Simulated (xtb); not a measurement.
**Run report: CH5ClGeO, geometry relaxation (part 1 of 2)**

System: CH5ClGeO.
Method: GFN2-xTB (xtb 6.7.1).

The geometry comes from this level: GFN2-xTB.

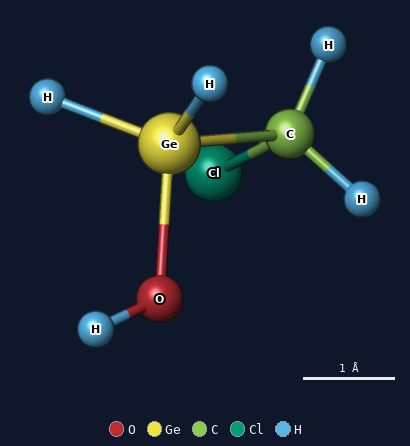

**Figure 1.** The starting structure (ball-and-stick view, seen at a tilt). Sticks mark near contacts.

## Results in brief

```json
{"quantity": "outcome", "value": "converged"}
{"quantity": "electrons treated", "value": "26"}
{"quantity": "total energy", "value": "−15.240419 hartree"}
{"quantity": "dispersion energy", "value": "−0.005007 hartree"}
{"quantity": "basis functions", "value": "33"}
{"quantity": "HOMO", "value": "−10.91 eV"}
{"quantity": "LUMO", "value": "−4.28 eV"}
{"quantity": "zero-point energy", "value": "0.053719 hartree"}
{"quantity": "dipole moment", "value": "2.40 D"}
{"quantity": "wavenumbers, lowest and highest", "value": "54 and 3658 cm⁻¹"}
{"quantity": "hardware", "value": "1 thread of Intel Xeon @ 2.50GHz (Skylake/Cascade Lake), 192 GiB of memory available, shared host"}
{"quantity": "peak memory", "value": "0.075 GiB"}
```

## Input (coord)
```
$coord
     -2.314649941009      1.692193052819     -1.765098686707  o
      0.662821438212      1.245575180525     -0.442536063865  ge
      0.149609617287     -1.818766908646      1.629624220832  c
      0.194603996314     -4.425511816739     -0.481880161780  cl
     -2.504454032967      2.878714291949     -3.108977420234  h
      1.330386088998      3.561472340776      1.100841056639  h
      2.558953734401      0.819271864070     -2.519061615910  h
     -1.689169491019     -1.808902538276      2.551092473722  h
      1.611879692522     -2.144026569217      3.036015094563  h
$end
```

Command:
```bash
xtb coord --ohess --gfn 2 > run.log 2> xtb.err
```

## Output
```
* xtb version 6.7.1
   ID    Z sym.   atoms
    1    8 o      1
    2   32 ge     2
    3    6 c      3
    4   17 cl     4
    5    1 h      5-9

           -------------------------------------------------
          |                Calculation Setup                |
           -------------------------------------------------

          program call               : xtb coord --ohess --gfn 2
          coordinate file            : coord
          omp threads                :                     1

           -------------------------------------------------
          |                 G F N 2 - x T B                 |
           -------------------------------------------------

      * Hamiltonian:
        H0-scaling (s, p, d)           1.850000    2.230000    2.230000
        zeta-weighting                 0.500000
      * Dispersion:
        s8                             2.700000
        a1                             0.520000
        a2                             5.000000
        s9                             5.000000
      * Repulsion:
        kExp                           1.500000    1.000000
        rExp                           1.000000
      * Coulomb:
        alpha                          2.000000
        third order                    shell-resolved
        anisotropic                    true
        a3                             3.000000
        a5                             4.000000
        cn-shift                       1.200000
        cn-exp                         4.000000
        max-rad                        5.000000

          ...................................................
          :                      SETUP                      :
          :.................................................:
          :  # basis functions                  33          :
          :  # atomic orbitals                  31          :
          :  # shells                           15          :
          :  # electrons                        26          :
          :  max. iterations                   250          :
          :  Hamiltonian                  GFN2-xTB          :
          :  restarted?                      false          :
          :  GBSA solvation                  false          :
          :  PC potential                    false          :
          :  electronic temp.          300.0000000     K    :
          :  accuracy                    1.0000000          :
          :  -> integral cutoff          0.2500000E+02      :
          :  -> integral neglect         0.1000000E-07      :
          :  -> SCF convergence          0.1000000E-05 Eh   :
          :  -> wf. convergence          0.1000000E-03 e    :
          :  Broyden damping             0.4000000          :
          :  net charge                          0          :
          :  unpaired electrons                  0          :
          ...................................................

 iter      E             dE          RMSdq      gap      omega  full diag
   1    -15.1254803 -0.151255E+02  0.553E+00    6.40       0.0  T
   2    -15.1124218  0.130585E-01  0.856E+00    6.40       1.0  T
   3    -15.2706599 -0.158238E+00  0.582E+00    6.57       1.0  T
   4    -15.3135915 -0.429316E-01  0.888E-01    6.67       1.0  T
   5    -15.3188546 -0.526311E-02  0.223E-01    6.66       1.0  T
   6    -15.3189289 -0.743539E-04  0.126E-01    6.66       1.0  T
   7    -15.3189498 -0.208830E-04  0.876E-02    6.66       1.0  T
   8    -15.3189616 -0.118098E-04  0.474E-02    6.65       1.0  T
   9    -15.3189708 -0.914891E-05  0.205E-02    6.63       1.6  T
  10    -15.3189719 -0.114974E-05  0.862E-03    6.63       3.9  T
  11    -15.3189720 -0.108721E-06  0.394E-03    6.63       8.5  T
  12    -15.3189721 -0.302544E-07  0.106E-03    6.63      31.4  T
  13    -15.3189721 -0.160377E-08  0.807E-04    6.63      41.3  T
  14    -15.3189721 -0.171340E-08  0.293E-04    6.63     113.6  T

   *** convergence criteria satisfied after 14 iterations ***

         #    Occupation            Energy/Eh            Energy/eV
      -------------------------------------------------------------
         1        2.0000           -1.0484675             -28.5303
       ...           ...                  ...                  ...
         7        2.0000           -0.5038343             -13.7100
         8        2.0000           -0.4862521             -13.2316
         9        2.0000           -0.4856328             -13.2147
        10        2.0000           -0.4587246             -12.4825
        11        2.0000           -0.4385095             -11.9325
        12        2.0000           -0.4110630             -11.1856
        13        2.0000           -0.4009385             -10.9101 (HOMO)
        14                         -0.1574377              -4.2841 (LUMO)
        15                         -0.1184737              -3.2238
        16                         -0.1046356              -2.8473
        17                         -0.0706002              -1.9211
        18                         -0.0403043              -1.0967
       ...                                ...                  ...
        31                          1.1165799              30.3837
      -------------------------------------------------------------
                  HL-Gap            0.2435008 Eh            6.6260 eV
             Fermi-level           -0.2791881 Eh           -7.5971 eV

 SCC (total)                   0 d,  0 h,  0 min,  0.008 sec
 SCC setup                      ...        0 min,  0.000 sec (  1.118%)
 Dispersion                     ...        0 min,  0.000 sec (  0.511%)
 classical contributions        ...        0 min,  0.000 sec (  0.224%)
 integral evaluation            ...        0 min,  0.001 sec ( 13.645%)
 iterations                     ...        0 min,  0.005 sec ( 57.278%)
 molecular gradient             ...        0 min,  0.002 sec ( 25.816%)
 printout                       ...        0 min,  0.000 sec (  1.279%)

         :::::::::::::::::::::::::::::::::::::::::::::::::::::
         ::                     SUMMARY                     ::
         :::::::::::::::::::::::::::::::::::::::::::::::::::::
         :: total energy             -15.240419181665 Eh    ::
         :: gradient norm              0.000971663089 Eh/a0 ::
         :: HOMO-LUMO gap              6.625995170564 eV    ::
         ::.................................................::
         :: SCC energy               -15.318967742934 Eh    ::
         :: -> isotropic ES            0.022957453902 Eh    ::
         :: -> anisotropic ES          0.001342690990 Eh    ::
         :: -> anisotropic XC          0.002542065616 Eh    ::
         :: -> dispersion             -0.005007187555 Eh    ::
         :: repulsion energy           0.078548561269 Eh    ::
         :: add. restraining           0.000000000000 Eh    ::
         :: total charge               0.000000000000 e     ::
         :::::::::::::::::::::::::::::::::::::::::::::::::::::

      -----------------------------------------------------------
     |                   =====================                   |
     |                        A N C O P T                        |
     |                   =====================                   |
     |               Approximate Normal Coordinate               |
     |                Rational Function Optimizer                |
      -----------------------------------------------------------
      -----------------------------------------------------------
     |                   =====================                   |
     |                        A N C O P T                        |
     |                   =====================                   |
     |               Approximate Normal Coordinate               |
     |                Rational Function Optimizer                |
      -----------------------------------------------------------

          ...................................................
          :                      SETUP                      :
          :.................................................:
          :   optimization level            normal          :
          :   max. optcycles                   200          :
          :   ANC micro-cycles                  20          :
          :   degrees of freedom                21          :
          :.................................................:
          :   RF solver                   davidson          :
          :   write xtbopt.log                true          :
          :   linear?                        false          :
          :   energy convergence         0.5000000E-05 Eh   :
          :   grad. convergence          0.1000000E-02 Eh/α :
          :   maxmium RF displ.          1.0000000          :
          :   Hlow (freq-cutoff)         0.1000000E-01      :
          :   Hmax (freq-cutoff)         5.0000000          :
          :   S6 in model hess.         20.0000000          :
          ...................................................

generating ANC from exact Hessian ...
Using Lindh-Hessian (1995)
 Shifting diagonal of input Hessian by    6.7090929966035270E-003
 Lowest  eigenvalues of input Hessian
    0.000000    0.000000    0.000000    0.000000    0.000000    0.000000
    0.010000    0.012903    0.014176    0.018466    0.020592    0.024628
    0.026693    0.037767    0.052166    0.070148    0.083721    0.125707
 Highest eigenvalues
    0.509285    0.797124    0.940077    1.057475    1.077355    1.451587

........................................................................
.............................. CYCLE    1 ..............................
........................................................................

 iter      E             dE          RMSdq      gap      omega  full diag
   1    -15.3189721 -0.153190E+02  0.835E-05    6.63       0.0  T
   2    -15.3189721 -0.148326E-11  0.376E-05    6.63     885.4  T
   3    -15.3189721 -0.141398E-11  0.385E-05    6.63     865.8  T
     SCC iter.                  ...        0 min,  0.001 sec
     gradient                   ...        0 min,  0.002 sec
 * total energy  :   -15.2404192 Eh     change       -0.1402132E-09 Eh
   gradient norm :     0.0009707 Eh/α   predicted     0.0000000E+00 (-100.00%)
   displ. norm   :     0.0140105 α      lambda       -0.2877976E-05
   maximum displ.:     0.0099962 α      in ANC's #4, #5, #2, ...

   *** GEOMETRY OPTIMIZATION CONVERGED AFTER 1 ITERATIONS ***

------------------------------------------------------------------------
 total energy gain   :        -0.0000000 Eh       -0.0000 kcal/mol
 total RMSD          :         0.0000000 a0        0.0000 Å
 total power (kW/mol):        -0.0000004 (step)   -0.0001 (real)
------------------------------------------------------------------------

 ANCopt (total)                0 d,  0 h,  0 min,  0.006 sec
 optimizer setup                ...        0 min,  0.000 sec (  1.538%)
 model hessian                  ...        0 min,  0.001 sec (  9.879%)
 ANC generation                 ...        0 min,  0.000 sec (  2.613%)
 coordinate transformation      ...        0 min,  0.000 sec (  0.380%)
 single point calculation       ...        0 min,  0.005 sec ( 76.667%)
 optimization log               ...        0 min,  0.000 sec (  1.498%)
 hessian update                 ...        0 min,  0.000 sec (  0.021%)
 rational function              ...        0 min,  0.000 sec (  2.496%)

================
 final structure:
================
$coord
       -2.31464994100900        1.69219305281900       -1.76509868670700      o
        0.66282143821200        1.24557518052500       -0.44253606386500      ge
        0.14960961728700       -1.81876690864600        1.62962422083200      c
        0.19460399631400       -4.42551181673900       -0.48188016178000      cl
       -2.50445403296700        2.87871429194900       -3.10897742023400      h
        1.33038608899800        3.56147234077600        1.10084105663900      h
        2.55895373440100        0.81927186407000       -2.51906161591000      h
       -1.68916949101900       -1.80890253827600        2.55109247372200      h
        1.61187969252200       -2.14402656921700        3.03601509456300      h
$end

 Bond Distances (Angstroems)
 ---------------------------
O1-Ge2=1.7402        O1-H5=0.9540         Ge2-O1=1.7402        Ge2-C3=1.9763        Ge2-H6=1.5145        Ge2-H7=1.5050
C3-Ge2=1.9763        C3-Cl4=1.7754        C3-H8=1.0884         C3-H9=1.0873         Cl4-C3=1.7754        H5-O1=0.9540
H6-Ge2=1.5145        H7-Ge2=1.5050        H8-C3=1.0884         H9-C3=1.0873
 C  H  Rav=1.0879 sigma=0.0005  Rmin=1.0873  Rmax=1.0884     2
 O  H  Rav=0.9540 sigma=0.0000  Rmin=0.9540  Rmax=0.9540     1
 Cl C  Rav=1.7754 sigma=0.0000  Rmin=1.7754  Rmax=1.7754     1
 Ge H  Rav=1.5098 sigma=0.0047  Rmin=1.5050  Rmax=1.5145     2
 Ge C  Rav=1.9763 sigma=0.0000  Rmin=1.9763  Rmax=1.9763     1
 Ge O  Rav=1.7402 sigma=0.0000  Rmin=1.7402  Rmax=1.7402     1

 selected bond angles (degree)
 --------------------
H5-O1-Ge2=118.98               C3-Ge2-O1=102.13               H6-Ge2-O1=108.55               H6-Ge2-C3=113.38
H7-Ge2-O1=109.29               H7-Ge2-C3=111.95               H7-Ge2-H6=111.07               Cl4-C3-Ge2=106.65
H8-C3-Ge2=111.56               H8-C3-Cl4=107.32               H9-C3-Ge2=114.32               H9-C3-Cl4=107.35
H9-C3-H8=109.29

 selected dihedral angles (degree)
 ---------------------------------
C3-Ge2-O1-H5=191.73           H6-Ge2-O1-H5= 71.71           H7-Ge2-O1-H5=310.43           Cl4-C3-Ge2-O1= 77.94
Cl4-C3-Ge2-H6=194.52          Cl4-C3-Ge2-H7=321.14          H8-C3-Ge2-O1=321.05           H8-C3-Ge2-H6= 77.64
H8-C3-Ge2-H7=204.25           H9-C3-Ge2-O1=196.42           H9-C3-Ge2-H6=313.00           H9-C3-Ge2-H7= 79.61
           -------------------------------------------------
          |                Final Singlepoint                |
           -------------------------------------------------

          ...................................................
          :                      SETUP                      :
          :.................................................:
          :  # basis functions                  33          :
          :  # atomic orbitals                  31          :
          :  # shells                           15          :
          :  # electrons                        26          :
          :  max. iterations                   250          :
          :  Hamiltonian                  GFN2-xTB          :
          :  restarted?                      false          :
          :  GBSA solvation                  false          :
          :  PC potential                    false          :
          :  electronic temp.          300.0000000     K    :
          :  accuracy                    1.0000000          :
          :  -> integral cutoff          0.2500000E+02      :
          :  -> integral neglect         0.1000000E-07      :
          :  -> SCF convergence          0.1000000E-05 Eh   :
          :  -> wf. convergence          0.1000000E-03 e    :
          :  Broyden damping             0.4000000          :
          :  net charge                          0          :
          :  unpaired electrons                  0          :
          ...................................................
```

The xtb run behind this (9 atoms in its input) took 0.38 s on one thread of Intel Xeon Platinum 8259CL (Skylake/Cascade Lake). The machine was shared, so the time is rough.
